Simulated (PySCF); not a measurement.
Frequency calculation, with input and output: SiF$_{2}$

System: SiF$_{2}$.
Method: RKS PBE0-D4/def2-TZVP, density fitting (PySCF 2.14.0).

The geometry comes from this level: PBE0-D4/def2-TZVP.

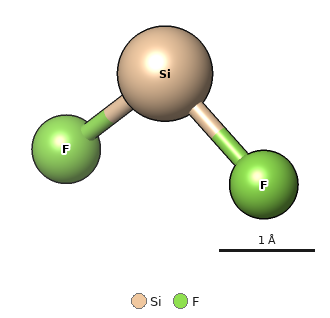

Fig. 1: The input geometry (ball-and-stick view, seen at a tilt). Bond lengths as drawn: F–Si 1.60 Å.

Input:
```python
import json, numpy as np
from pyscf import gto, scf, dft, mp, cc
EV, BOHR = 27.211386245988, 0.529177210903
mol = gto.M(atom="""
Si -1.397409 -0.041111 0.011292
F -1.026145 -0.466148 1.509838
F -1.218110 1.547567 0.103179
""", basis="def2-tzvp", charge=0, spin=0, max_memory=7225, verbose=0)
def mean_field(mol, dm=None):
    mf = dft.RKS(mol, xc="pbe0").density_fit()
    mf.conv_tol = 1e-9; mf.grids.level = 4
    mf.kernel(dm0=dm)
    if not mf.converged: mf = mf.newton().run(mf.mo_coeff, mf.mo_occ)
    assert mf.converged
    return mf
def d4(mol):
    from pyscf.dispersion.dftd4 import DFTD4Dispersion
    real = gto.M(atom=[(mol.atom_pure_symbol(i), mol.atom_coord(i)) for i in range(3)], unit='B', charge=mol.charge, spin=None, basis='def2-svp', verbose=0)
    r = DFTD4Dispersion(real, xc="pbe0", atm=True).get_dispersion(grad=True); return r["energy"], r["gradient"]
def energy_and_gradient(mol, dm=None):
    mf = mean_field(mol, dm); e, g = d4(mol)
    return mf, (mf.e_tot + e) * EV, (mf.nuc_grad_method().kernel()[:3] + g) * EV / BOHR
out = {}
from pyscf.hessian import thermo
mf = mean_field(mol); n = mol.natm; h = mf.Hessian().kernel(); x0 = mol.atom_coords()
for i in range(n):
    for a in range(3):
        g = []
        for s in (1, -1):
            x = x0.copy(); x[i, a] += s * 0.005; g.append(d4(mol.set_geom_(x, unit='B', inplace=False))[1])
        h[i, :, a, :] += (g[0] - g[1]) / 0.01
for i in range(n): h[i, i] -= h[i].sum(0)  # translational sum rule: the analytic Hessian lacks the grid's response
w = thermo.harmonic_analysis(mol, h, imaginary_freq=False)['freq_wavenumber']; r = w[w > 0] * 1.239842e-4; T = [298.15, 498.15, 698.15, 898.15]
print("Vibrations: " + " ".join(f"{a:.2f}" for a in w) + f" cm⁻¹, zero-point energy {r.sum() / 2:.6f} eV")
A = [r.sum() / 2 + 8.617333e-5 * t * np.log(1 - np.exp(-r / 8.617333e-5 / t)).sum() for t in T]
out.update(energy=(mf.e_tot + d4(mol)[0]) * EV, converged=True, hessian=(h.transpose(0, 2, 1, 3).reshape(3 * n, -1) * EV / BOHR**2).round(5).tolist(), temperatures=T, free_energy=A)
out['s2'] = mf.spin_square()[0]; out['nelec'] = mol.nelec
print(f"Total energy {out['energy']:.6f} eV, <S^2> {out['s2']:.4f}")
json.dump(out, open("out.json", "w"), default=float)
```

Hardware: 4 threads of Intel Xeon, 15 GiB of memory available, shared host.

Launched with:
```bash
OMP_NUM_THREADS=4 python run.py
```

What the program printed:
```
Vibrations: 339.58 855.82 870.51 cm⁻¹, zero-point energy 0.128070 eV
Total energy -13308.035317 eV, <S^2> 0.0000
```

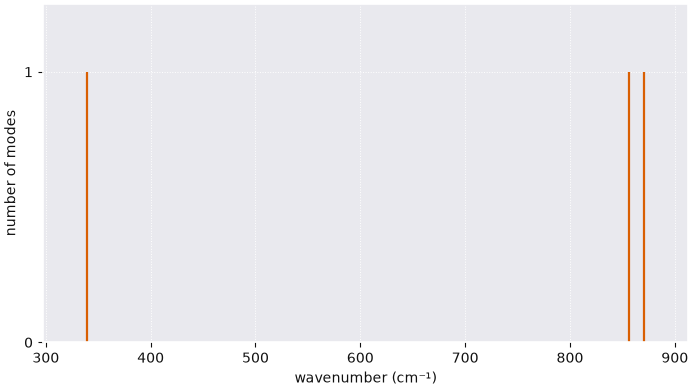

Fig. 2: Harmonic vibrational wavenumbers from the force constants; neighbouring modes closer than 3 cm⁻¹ are counted in one stick. 3 modes from 340 to 871 cm⁻¹, none imaginary.

Summary:

```tsv
quantity	value
outcome	converged
total energy	−13308.0353 eV
wall time	13 s (CPU time 40 s)
peak memory	1.3 GiB
```
